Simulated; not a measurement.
# NiGe: magnetic order and moments

This session on NiGe sets out to relax the cell, then find which magnetic order is lowest.

Method: DFT PBE, scalar-relativistic, plane waves, PAW for the base; runs at other levels say so in their headings and inputs.

1 further run of the same task is left out (for a known fault of the program).

**1. The structure to begin with**

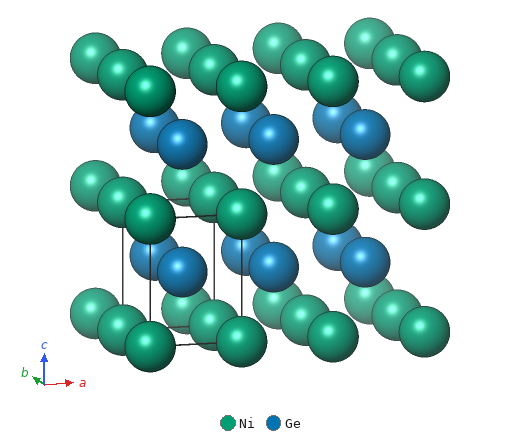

The starting structure, seen slightly off an axis (nickel teal, germanium blue). 3×2×2 cells are drawn. Atoms on the faces are drawn again on the opposite ones.

Structure file:

```
CELL_PARAMETERS angstrom
2.67194 0.00000 0.00000
0.00000 2.67194 0.00000
0.00000 0.00000 3.63384
ATOMIC_POSITIONS crystal
Ni 0.00000 0.00000 0.00000
Ge 0.50000 0.50000 0.50000
```

The structure is invented: a known structure type filled with these elements, not a reported compound.

**2. Quick check of gap, pressure and forces**

input.yaml

```yaml
crystal:
  lattice:
    - [2.6719410039, 0.0, 0.0]
    - [0.0, 2.6719410039, 0.0]
    - [0.0, 0.0, 3.6338397653]
  atoms:
    - { symbol: Ni, position: [0.0, 0.0, 0.0], spin: 1.0 }
    - { symbol: Ge, position: [0.5, 0.5, 0.5] }
basis:
  ecutwfc: 420
kpoints:
  mp_grid: { grid: [6, 6, 6] }
hamiltonian:
  xc: pbe
scf:
  occupations: { method: gaussian, width: 0.1 }
  lower_state_search: "off"
output:
  forces: true
  stress: true
  eigenvalues: true
  populations: true
magnetization:
  spin_polarized: true
```

Run with:

```bash
dft run input.yaml --threads 1 --pin off --max-ram 2560MiB --backend cpu --events-out ev --progress --plain --runs-dir out
```

What it wrote (excerpt; [...] marks lines left out):

```text
Warning: RAYON_NUM_THREADS=1 ignored (pool sized by the plan → 1); use --threads N
[...]
Pseudopotentials: kind: paw
Pseudopotential: Ni, paw, valence charge 18, recommended cutoff 420 eV (normal), Ni.paw
Pseudopotential: Ge, paw, valence charge 14, recommended cutoff 420 eV (normal), Ge.paw
Functional definition: PBE
[...]
Crystal: 2 atoms, lattice volume = 25.943 Å³
Basis set: ecut = 420 eV, 505 PW (Γ), exchange–correlation on 36×36×50 points (8 copies of the dense FFT grid, shifted against one another)
Bands: 21, of which v1, the nominal top of the filled ones, is band 16 counted from 1 (15 counted from 0)
Symmetry: 16 space group operations
Space group: P4/mmm (ITA 123), of the structure as read, at distance tolerance 3.0e-5 Å
Magnetic group: BNS 123.339 (UNI 999), of the structure as read, at distance tolerance 3.0e-5 Å
k-points: 40 of 216
[...]
Starting moments: Σ|m| = 1 μB on 1 of 2 sites
[...]
SCF iter   1: F=—  HF=-10135.454224 eV  |F-HF|=—  |Δ(HF+E_count)|=         —  Δρ=1.54e-1 (↑2.80e-2 ↓1.54e-1)  dr2=6.69e0  dr2_m=1.12e0  M=0.187 μB ∫|m|=0.227 μB  β_m=0.30  ethr=3.10e-3  ⟨swp⟩=4.3  Hψ=6414  notcnv=0
[...]
spin-set hold released at iteration 7 (site moments contracting): the magnetisation degrees of freedom join the quasi-Newton model from the next iteration; the mixer history was flushed
[...]
SCF iter  17: F=-10134.670659 eV  HF=-10134.670659 eV  |F-HF|=6.73e-11  |Δ(HF+E_count)|=  6.57e-10  Δρ=5.46e-7 (↑3.13e-7 ↓5.46e-7)  dr2=9.13e-11  dr2_m=1.61e-11  M=0.000 μB ∫|m|=0.000 μB  ethr=3.00e-11  ⟨swp⟩=2.0  Hψ=4801  notcnv=0
WARN: the starting moments were not kept: the SCF closed with an absolute magnetisation of 3.3e-6 μB, where they sum to 1 μB in size (1 site). That is at most 0.1 of that sum. Measured as dr2_m measures the in/out step, that magnetisation stands 4.5e-12 eV from none, at or under the [...]
SCF converged after 17 iterations
Magnetization: 0.0000 μB (16.0000 up, 16.0000 down)
Absolute magnetization: 0.0000 μB (∫|ρ↑−ρ↓|, with the PAW one-centre terms)
Spin contamination: 0.0000 ħ² per cell (⟨S²⟩ above its minimum at these occupations)
Per-site moments (μB) at R_I (Å): [(5.578429781001593e-7, 1.0812562349587231), (1.060357810727954e-6, 1.0812562349587231)]
Free energy (F): -10134.670659 eV
[...]
E sigma→0 (E₀):  -10134.668756 eV
Entropy (-TS):   -0.003804 eV (-1.902 meV/atom)
Fermi energy:    16.489692 eV
[...]
--- Forces (eV/Å), atoms counted from 1 ---
  atom   1  Ni    -0.00000000     0.00000000     0.00000000
  atom   2  Ge     0.00000000    -0.00000000    -0.00000000
[...]
--- Stress (GPa, compression-positive) ---
        5.926908      -0.000000      -0.000000
       -0.000000       5.926908       0.000000
       -0.000000       0.000000      -7.047297
  P = ⅓ Tr σ = 1.6022 GPa (16.022 kbar)
--- Band table (eV; the first three rows and the last of 80) ---
  k-point 0 ↑: bands = ["-86.6451", "-47.1608", "-46.9974", "-46.9974", "-8.7866", "-8.6275", "-8.5173", "-8.5173", "-8.5139", "2.6735", "13.0318", "13.5960", "13.9998", "15.0473", "15.0473", "15.5827", "19.4425", "22.5002", "22.5002", "26.9691", "28.9557"]
[...]
--- Löwdin populations: 2 sites ---
  site symbol       q [e]    m [muB]
     0     Ni     17.5222     0.0000
     1     Ge     14.2995     0.0000
  spilling = 0.005573 (of n_electrons = 32.000000)
```

Run time: 5.8 s. Hardware: 1 thread of Arm Neoverse V1, shared host; peak memory 0.3 GiB.

Per atom:

| atom | Löwdin electrons |
| --- | --- |
| Ni1 | 17.52 |
| Ge2 | 14.30 |

The Löwdin counts miss 0.18 of the 32 electrons, which the atomic orbitals do not span, so they are no charges.

From the probe: pressure 1.6 GPa, largest force 0.00 eV/Å, gap on this mesh none (metal). The gap decides the next run's mesh: 16×16×12 points.

**3. Full relaxation**

input.yaml

```yaml
crystal:
  lattice:
    - [2.6719410039, 0.0, 0.0]
    - [0.0, 2.6719410039, 0.0]
    - [0.0, 0.0, 3.6338397653]
  atoms:
    - { symbol: Ni, position: [0.0, 0.0, 0.0] }
    - { symbol: Ge, position: [0.5, 0.5, 0.5] }
basis:
  ecutwfc: 420
kpoints:
  mp_grid: { grid: [16, 16, 12] }
hamiltonian:
  xc: pbe
scf:
  occupations: { method: gaussian, width: 0.1 }
output:
  forces: true
  stress: true
  eigenvalues: true
relax:
  adjacent_minimum: "off"
  f_tol: 0.01
  max_steps: 80
  cell: { stress_tol: 0.05 }
```

Run with:

```bash
dft run input.yaml --threads 1 --pin off --max-ram 2560MiB --backend cpu --events-out ev --progress --plain --runs-dir out
```

What it wrote:

```text
Warning: RAYON_NUM_THREADS=1 ignored (pool sized by the plan → 1); use --threads N
Engine: dft, aarch64-unknown-linux-gnu
[... 4 set-up lines as earlier in the session ...]
  parameter kappa = 0.804
  parameter beta = 0.06672455060314922
  exchange = pbe_x(kappa = kappa, mu = beta*pi^2/3)
  correlation = pbe_c(beta = beta)
Crystal: 2 atoms, lattice volume = 25.943 Å³
Basis set: ecut = 420 eV, 505 PW (Γ), exchange–correlation on 36×36×50 points (8 copies of the dense FFT grid, shifted against one another)
Bands: 20, of which v1, the nominal top of the filled ones, is band 16 counted from 1 (15 counted from 0)
[... 2 set-up lines as earlier in the session ...]
k-points: 315 of 3072
Non-local potential: Ni, projectors of the file, l = 0: 3, l = 1: 2, l = 2: 3, l = 3: 1
Non-local potential: Ge, projectors of the file, l = 0: 2, l = 1: 2, l = 2: 3, l = 3: 1
PAW form: soft (Blöchl's): semilocal exchange-correlation on the pseudo side does not see the compensation charge
PAW one-centre angular grid: Ni, 590 points (default); XC on 64 Gauss nodes
PAW one-centre angular grid: Ge, 590 points (default); XC on 64 Gauss nodes
Initial density: superposition of atomic densities (neutral atoms: chi_scale 0, normalization atom), corrected by the library's trained network
Initial wavefunctions: pseudopotential atomic-orbital guess
Functional: x = pbe(κ = 0.804, μ = 0.2195149727645171), c = pbe(β = 0.06672455060314922)
SCF iter   1: F=—  HF=-10134.669855 eV  |F-HF|=—  |Δ(HF+E_count)|=         —  Δρ=8.80e-3  dr2=7.35e-3  ethr=1.77e-3  ⟨swp⟩=4.7  Hψ=24426  notcnv=0
preconditioner: auto → none  [metal: Δε(μ)=0.015 eV  Ē_g=17.821 eV  σ=0.100 eV  W_gap=0.08  n_scr=6 (ndim 8)  ℏωp=35.7 eV  f_vac=0.000  D(μ)=1.59/eV (n_scr^D=18)  sad-step TF]
SCF iter   2: F=—  HF=-10134.668744 eV  |F-HF|=—  |Δ(HF+E_count)|=   1.11e-3  Δρ=4.17e-3  dr2=1.65e-3  ethr=2.30e-5  ⟨swp⟩=1.3  Hψ=8993  notcnv=0
SCF iter   3: F=—  HF=-10134.668456 eV  |F-HF|=—  |Δ(HF+E_count)|=   2.88e-4  Δρ=6.89e-4  dr2=6.77e-5  ethr=5.15e-6  ⟨swp⟩=1.1  Hψ=6337  notcnv=0
SCF iter   4: F=—  HF=-10134.668431 eV  |F-HF|=—  |Δ(HF+E_count)|=   2.53e-5  Δρ=9.43e-5  dr2=8.83e-7  ethr=2.11e-7  ⟨swp⟩=2.5  Hψ=11053  notcnv=0
SCF iter   5: F=—  HF=-10134.668431 eV  |F-HF|=—  |Δ(HF+E_count)|=   2.60e-7  Δρ=2.67e-5  dr2=6.33e-8  ethr=2.76e-9  ⟨swp⟩=2.0  Hψ=10257  notcnv=0
SCF iter   6: F=-10134.668431 eV  HF=-10134.668431 eV  |F-HF|=1.62e-8  |Δ(HF+E_count)|=   3.47e-9  Δρ=8.38e-6  dr2=7.78e-9  ethr=1.98e-10  ⟨swp⟩=5.1  Hψ=26476  notcnv=0
SCF 1 converged in 6 iterations: F = -10134.668431 eV  dr2 = 7.78e-9
relax step   1: F+E_penalty+E_count = -10134.66843132 eV  Δ(F+E_penalty+E_count) = +0.000e0 eV  max|allowed force component| = 5.798e-29 eV/Å  Δτ_max = 0.0000 Å  P = +2.289 GPa  Ω = 25.943 Å³  (6 SCF iters, dr2 threshold 1.00e-7 eV, accepted)
Crystal: 2 atoms, lattice volume = 26.262 Å³
Basis set: ecut = 420 eV, 535 PW (Γ), exchange–correlation on 36×36×50 points (8 copies of the dense FFT grid, shifted against one another)
Initial density: handed on by an earlier stage of this run
Initial wavefunctions: those handed on with the density
iter 1 solved again at ethr=1.10e-5 eV; its pass at ethr=3.10e-3 eV (dr2=3.53e-3 eV) is discarded
SCF iter   1: F=—  HF=-10134.738777 eV  |F-HF|=—  |Δ(HF+E_count)|=         —  Δρ=5.09e-3  dr2=2.96e-3  ethr=1.10e-5  ⟨swp⟩=2.0  Hψ=39069  notcnv=0
preconditioner: auto → none  [metal: Δε(μ)=0.006 eV  Ē_g=17.747 eV  σ=0.100 eV  W_gap=0.04  n_scr=6 (ndim 8)  ℏωp=35.5 eV  f_vac=0.000  D(μ)=1.38/eV (n_scr^D=14)]
SCF iter   2: F=—  HF=-10134.738613 eV  |F-HF|=—  |Δ(HF+E_count)|=   1.64e-4  Δρ=2.09e-3  dr2=3.79e-4  ethr=9.25e-6  ⟨swp⟩=1.0  Hψ=6311  notcnv=0
SCF iter   3: F=—  HF=-10134.738638 eV  |F-HF|=—  |Δ(HF+E_count)|=   2.45e-5  Δρ=2.62e-4  dr2=6.86e-6  ethr=1.18e-6  ⟨swp⟩=1.8  Hψ=7063  notcnv=0
SCF iter   4: F=—  HF=-10134.738596 eV  |F-HF|=—  |Δ(HF+E_count)|=   4.18e-5  Δρ=9.65e-5  dr2=1.25e-6  ethr=2.14e-8  ⟨swp⟩=2.0  Hψ=11334  notcnv=0
iter 5 did not close the SCF: its close was put off for the readings that it lacked (scf_convergence_deferred on its scf_iter line)
SCF iter   5: F=-10134.738596 eV  HF=-10134.738596 eV  |F-HF|=3.08e-8  |Δ(HF+E_count)|=   6.56e-8  Δρ=1.39e-5  dr2=2.36e-8  ethr=3.89e-9  ⟨swp⟩=3.0  Hψ=11505  notcnv=0
SCF iter   6: F=-10134.738596 eV  HF=-10134.738596 eV  |F-HF|=5.92e-9  |Δ(HF+E_count)|=   8.43e-9  Δρ=5.75e-6  dr2=5.36e-9  ethr=7.38e-11  ⟨swp⟩=2.9  Hψ=24142  notcnv=0
SCF 2 converged in 6 iterations: F = -10134.738596 eV  dr2 = 5.36e-9
relax step   2: F+E_penalty+E_count = -10134.73859583 eV  Δ(F+E_penalty+E_count) = -7.016e-2 eV  max|allowed force component| = 1.676e-30 eV/Å  Δτ_max = 0.0000 Å  P = +0.430 GPa  Ω = 26.262 Å³  energy of the carried Pulay correction = -1.008e-4 eV  (6 SCF iters, dr2 threshold 2.00e-7 eV, accepted)
Crystal: 2 atoms, lattice volume = 26.071 Å³
Basis set: ecut = 420 eV, 519 PW (Γ), exchange–correlation on 36×36×50 points (8 copies of the dense FFT grid, shifted against one another)
iter 1 solved again at ethr=4.04e-6 eV; its pass at ethr=3.10e-3 eV (dr2=1.29e-3 eV) is discarded
SCF iter   1: F=—  HF=-10134.778126 eV  |F-HF|=—  |Δ(HF+E_count)|=         —  Δρ=4.77e-3  dr2=1.39e-3  ethr=4.04e-6  ⟨swp⟩=3.1  Hψ=43658  notcnv=0
preconditioner: auto → none  [metal: Δε(μ)=0.018 eV  Ē_g=17.788 eV  σ=0.100 eV  W_gap=0.10  n_scr=6 (ndim 8)  ℏωp=35.6 eV  f_vac=0.000  D(μ)=1.26/eV (n_scr^D=14)]
SCF iter   2: F=—  HF=-10134.778087 eV  |F-HF|=—  |Δ(HF+E_count)|=   3.91e-5  Δρ=2.31e-3  dr2=3.30e-4  ethr=4.04e-6  ⟨swp⟩=1.0  Hψ=6305  notcnv=0
SCF iter   3: F=—  HF=-10134.778130 eV  |F-HF|=—  |Δ(HF+E_count)|=   4.26e-5  Δρ=2.18e-4  dr2=5.09e-6  ethr=1.03e-6  ⟨swp⟩=2.3  Hψ=8840  notcnv=0
SCF iter   4: F=—  HF=-10134.778084 eV  |F-HF|=—  |Δ(HF+E_count)|=   4.54e-5  Δρ=6.68e-5  dr2=5.48e-7  ethr=1.59e-8  ⟨swp⟩=2.3  Hψ=11611  notcnv=0
iter 5 did not close the SCF: its close was put off for the readings that it lacked (scf_convergence_deferred on its scf_iter line)
SCF iter   5: F=-10134.778084 eV  HF=-10134.778084 eV  |F-HF|=3.13e-9  |Δ(HF+E_count)|=   4.11e-8  Δρ=1.02e-5  dr2=8.58e-9  ethr=1.71e-9  ⟨swp⟩=2.0  Hψ=10941  notcnv=0
SCF iter   6: F=-10134.778084 eV  HF=-10134.778084 eV  |F-HF|=1.92e-9  |Δ(HF+E_count)|=   3.30e-9  Δρ=2.97e-6  dr2=1.11e-9  ethr=2.68e-11  ⟨swp⟩=3.9  Hψ=30652  notcnv=0
SCF 3 converged in 6 iterations: F = -10134.778084 eV  dr2 = 1.11e-9
relax step   3: F+E_penalty+E_count = -10134.77808426 eV  Δ(F+E_penalty+E_count) = -3.949e-2 eV  max|allowed force component| = 2.367e-30 eV/Å  Δτ_max = 0.0000 Å  P = +1.478 GPa  Ω = 26.071 Å³  energy of the carried Pulay correction = -1.477e-5 eV  (6 SCF iters, dr2 threshold 2.00e-7 eV, accepted)
[... from here on, the SCF cycles and remarks between the steps are left out ...]
relax step   4: F+E_penalty+E_count = -10134.79769600 eV  Δ(F+E_penalty+E_count) = -1.961e-2 eV  max|allowed force component| = 5.374e-30 eV/Å  Δτ_max = 0.0000 Å  P = -1.027 GPa  Ω = 26.552 Å³  energy of the carried Pulay correction = -1.744e-4 eV  (6 SCF iters, dr2 threshold 2.00e-7 eV, accepted)
relax step   5: F+E_penalty+E_count = -10134.81115817 eV  Δ(F+E_penalty+E_count) = -1.346e-2 eV  max|allowed force component| = 5.522e-30 eV/Å  Δτ_max = 0.0000 Å  P = -0.282 GPa  Ω = 26.305 Å³  energy of the carried Pulay correction = -6.937e-5 eV  (6 SCF iters, dr2 threshold 2.00e-7 eV, accepted)
relax step   6: F+E_penalty+E_count = -10134.81122824 eV  Δ(F+E_penalty+E_count) = -7.007e-5 eV  max|allowed force component| = 1.933e-29 eV/Å  Δτ_max = 0.0000 Å  P = +0.037 GPa  Ω = 26.244 Å³  energy of the carried Pulay correction = -4.735e-5 eV  (6 SCF iters, dr2 threshold 2.00e-7 eV, accepted)
relax step   7: F+E_penalty+E_count = -10134.81772292 eV  Δ(F+E_penalty+E_count) = -6.495e-3 eV  max|allowed force component| = 1.775e-29 eV/Å  Δτ_max = 0.0000 Å  P = +0.676 GPa  Ω = 26.244 Å³  stress off target by 9.97e-1 GPa  SCF on the basis re-selected at this cell (its energy is not comparable with the rows above)  (8 SCF iters)
relax step   8: F+E_penalty+E_count = -10134.81990595 eV  Δ(F+E_penalty+E_count) = -2.183e-3 eV  max|allowed force component| = 1.775e-30 eV/Å  Δτ_max = 0.0000 Å  P = +0.378 GPa  Ω = 26.300 Å³  energy of the carried Pulay correction = -2.316e-5 eV  (6 SCF iters, dr2 threshold 2.00e-7 eV, accepted)
relax step   9: F+E_penalty+E_count = -10134.81998284 eV  Δ(F+E_penalty+E_count) = -7.689e-5 eV  max|allowed force component| = 3.077e-29 eV/Å  Δτ_max = 0.0000 Å  P = +0.052 GPa  Ω = 26.365 Å³  energy of the carried Pulay correction = -4.713e-5 eV  (6 SCF iters, dr2 threshold 2.00e-7 eV, accepted)
relax step  10: F+E_penalty+E_count = -10134.81998163 eV  Δ(F+E_penalty+E_count) = +1.205e-6 eV  max|allowed force component| = 4.635e-30 eV/Å  Δτ_max = 0.0000 Å  P = +0.000 GPa  Ω = 26.375 Å³  energy of the carried Pulay correction = -5.109e-5 eV  (6 SCF iters, dr2 threshold 9.75e-9 eV, accepted)
Basis set: ecut = 420 eV, 485 PW (Γ), exchange–correlation on 40×40×40 points (8 copies of the dense FFT grid, shifted against one another)
iter 1 solved again at ethr=2.66e-8 eV; its pass at ethr=3.10e-3 eV (dr2=8.52e-6 eV) is discarded
SCF iter   1: F=—  HF=-10134.819304 eV  |F-HF|=—  |Δ(HF+E_count)|=         —  Δρ=1.00e-3  dr2=5.54e-6  ethr=2.66e-8  ⟨swp⟩=3.0  Hψ=43630  notcnv=0
SCF iter   2: F=—  HF=-10134.819847 eV  |F-HF|=—  |Δ(HF+E_count)|=   5.44e-4  Δρ=5.02e-4  dr2=1.39e-6  ethr=1.73e-8  ⟨swp⟩=1.0  Hψ=6300  notcnv=0
SCF iter   3: F=—  HF=-10134.820011 eV  |F-HF|=—  |Δ(HF+E_count)|=   1.64e-4  Δρ=1.73e-5  dr2=4.03e-8  ethr=4.36e-9  ⟨swp⟩=1.0  Hψ=6300  notcnv=0
SCF iter   4: F=—  HF=-10134.820011 eV  |F-HF|=—  |Δ(HF+E_count)|=   5.03e-9  Δρ=2.31e-6  dr2=8.04e-10  ethr=1.26e-10  ⟨swp⟩=2.0  Hψ=7958  notcnv=0
SCF iter   5: F=—  HF=-10134.820011 eV  |F-HF|=—  |Δ(HF+E_count)|=  7.82e-11  Δρ=4.47e-7  dr2=3.06e-11  ethr=2.51e-12  ⟨swp⟩=2.5  Hψ=10765  notcnv=0
SCF iter   6: F=-10134.820011 eV  HF=-10134.820011 eV  |F-HF|=3.64e-12  |Δ(HF+E_count)|=  3.64e-12  Δρ=8.78e-8  dr2=1.33e-12  ethr=1.00e-12  ⟨swp⟩=5.1  Hψ=27471  notcnv=0
SCF 11 converged in 6 iterations: F = -10134.820011 eV  dr2 = 1.33e-12
relax step  11: F+E_penalty+E_count = -10134.82001095 eV  Δ(F+E_penalty+E_count) = -2.931e-5 eV  max|allowed force component| = 1.676e-30 eV/Å  Δτ_max = 0.0000 Å  P = -0.005 GPa  Ω = 26.375 Å³  stress off target by 6.58e-3 GPa  SCF on the basis re-selected at this cell (its energy is not comparable with the rows above)  (6 SCF iters)
basis re-selected at this cell: Δ(F+E_penalty+E_count) = -2.931e-5 eV, ΔP = -0.005 GPa vs the last step (what re-selecting the basis moved, of the pressure what is left beyond the Pulay correction that the steps carried, after the strain that the cell walked since its last selection, with what the two solves' SCF thresholds leave and, on support functions, any second-order correction that the steps lacked; it is no measure of the basis error at this ecutwfc). The dense FFT grid was sized anew with the basis: this SCF ran on 20×20×20 points, the steps before it on 20×20×24, so part of this shift can come from that change (see relax.cell in the input reference). This SCF's stress stands 6.58e-3 GPa from its target on what of the cell is left free (relax.cell.stress_tol is 5.00e-2 GPa) and its largest allowed force component is 1.68e-30 eV/Å (relax.f_tol is 1.00e-2 eV/Å): within both
SCF converged after 6 iterations
Free energy (F): -10134.820011 eV
Harris-Foulkes:  -10134.820011 eV  (|F-HF|=3.64e-12)
Internal energy: -10134.814939 eV  (E = F + TS)
E sigma→0 (E₀):  -10134.817475 eV
Entropy (-TS):   -0.005072 eV (-2.536 meV/atom)
Fermi energy:    16.155283 eV
--- Per-component energies (eV) ---
  E_band       = -371.142201
  E_kinetic    = 397.030594
  E_local      = -5654.428787  (includes V_loc(G=0)·N_el)
  E_nonlocal   = 1060.288823
  E_hartree    = 2424.541317
  E_xc         = -160.671026
  E_vxc        = -174.409413  (∫ρ·V_xc dr)
  E_paw        = -3655.379395  (= ΣΔE_a)
  E_vpaw       = -848.706718  (= ΣTr[D̂ρ^β])
  E_aug_tail   = 0.000638  (compensation charges beyond the density's cutoff)
  E_ewald      = -4546.197102
  E_smearing   = -0.005072  (= −TS)
  E_closure    = 0.000000  (closes the sum)
  Σ components = -10134.820011   (vs F -10134.820011, Δ=0.00e0)
--- Forces (eV/Å), atoms counted from 1 ---
  atom   1  Ni    -0.00000000     0.00000000     0.00000000
  atom   2  Ge     0.00000000    -0.00000000     0.00000000
  max |Σ_I F_I| component: 3.16e-30 eV/Å
--- Stress (GPa, compression-positive) ---
       -0.006575       0.000000       0.000000
        0.000000      -0.006575      -0.000000
        0.000000      -0.000000      -0.001150
  P = ⅓ Tr σ = -0.0048 GPa (-0.048 kbar)
--- Band table (eV; the first three rows and the last of 315) ---
  k-point 0: bands = ["-87.1186", "-47.5363", "-47.5363", "-47.5354", "-8.8151", "-8.8141", "-8.7149", "-8.7149", "-8.7142", "2.7503", "13.1798", "13.1807", "14.5862", "14.5876", "14.5876", "18.7091", "18.7091", "18.7159", "23.6475", "24.7017"]
  k-point 1: bands = ["-87.1185", "-47.5364", "-47.5363", "-47.5363", "-8.8136", "-8.8088", "-8.7169", "-8.7169", "-8.7139", "2.8661", "13.1215", "13.1995", "14.5065", "14.5065", "14.5888", "17.8116", "18.9110", "18.9110", "23.9702", "24.7305"]
  k-point 2: bands = ["-87.1184", "-47.5392", "-47.5360", "-47.5360", "-8.8122", "-8.7914", "-8.7223", "-8.7223", "-8.7131", "3.2114", "12.8059", "13.2540", "14.3086", "14.3086", "14.5959", "16.3402", "19.4701", "19.4701", "24.2405", "24.8162"]
  k-point 314: bands = ["-87.1160", "-47.5488", "-47.5488", "-47.5479", "-8.7824", "-8.7824", "-8.7816", "-8.6603", "-8.6595", "11.3640", "11.3664", "11.3664", "12.0629", "15.0777", "15.0790", "18.3856", "18.3856", "18.3881", "18.5020", "18.5061"]
--- Relaxed structure (9 steps of the walk, 9 accepted, 2 SCFs on fresh bases) ---
  F+E_penalty+E_count = -10134.82001095 eV   max|allowed force component| = 1.676e-30 eV/Å   (the final SCF, on the basis selected at the relaxed cell)
  cell:  # Å, volume = 26.3752 Å³
    - [2.976916932047176, -5.866800135535335e-33, -2.1946134789314153e-33]
    - [-5.1714756750274434e-33, 2.976916932047176, 7.116211275510453e-34]
    - [-4.403137738897214e-33, 9.678047334683562e-34, 2.9762060785455757]
  atoms:
    - { symbol: Ni, position: [1.80621862522104e-34, 1.7118954390247736e-34, 4.1571117270136654e-35] }
    - { symbol: Ge, position: [0.5, 0.5, 0.49999999999999994] }
```

Run time: 1.8 min. Hardware: 1 thread of Arm Neoverse V1, shared host; peak memory 0.44 GiB.

Relaxation path:

```
step  E - E(step 1) (eV/cell)  largest force component (eV/Å)  pressure (GPa)  volume (Å³)
   1                   0.0000                          0.0000            2.29        25.94
   2                  -0.0702                          0.0000            0.43        26.26
   3                  -0.1097                          0.0000            1.48        26.07
   4                  -0.1293                          0.0000           -1.03        26.55
   5                  -0.1427                          0.0000           -0.28        26.31
   6                  -0.1428                          0.0000            0.04        26.24
   7                  -0.1493                          0.0000            0.68        26.24
   8                  -0.1515                          0.0000            0.38        26.30
   9                  -0.1516                          0.0000            0.05        26.36
  10                  -0.1516                          0.0000            0.00        26.38
  11                  -0.1516                          0.0000            0.00        26.38
```

Step 1 is the start. Steps 7, 11 each repeat the geometry before them on a plane-wave basis chosen anew, so the energy can jump there without any move.

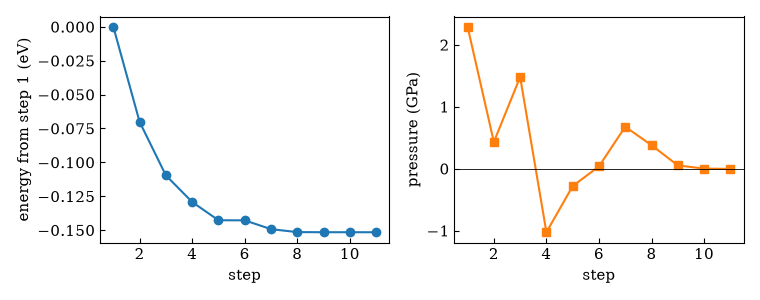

Energy and pressure along the relaxation.

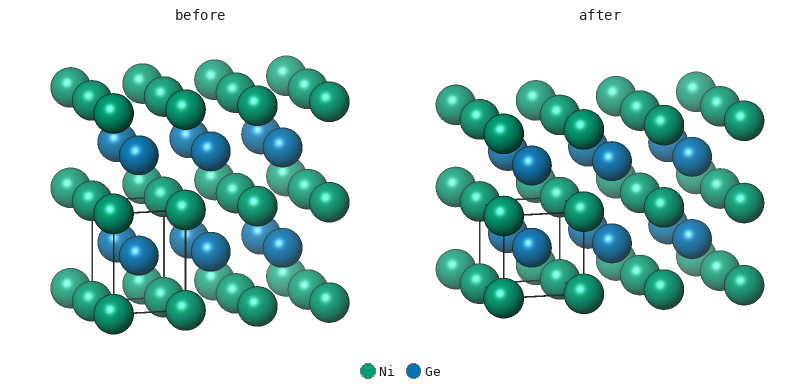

The structure before (left) and after (right) the relaxation, drawn at the same scale.

|  | before | after | change |
| --- | --- | --- | --- |
| a (Å) | 2.672 | 2.977 | +11.4 % |
| b (Å) | 2.672 | 2.977 | +11.4 % |
| c (Å) | 3.634 | 2.976 | -18.1 % |
| volume (Å³/atom) | 12.97 | 13.19 | +1.7 % |
| shortest distance (Å) | 2.621 | 2.578 | -1.7 % |
| space group (0.01 Å) | P4/mmm | Pm-3m | changed |

(Part 1 of 2 ends here.)
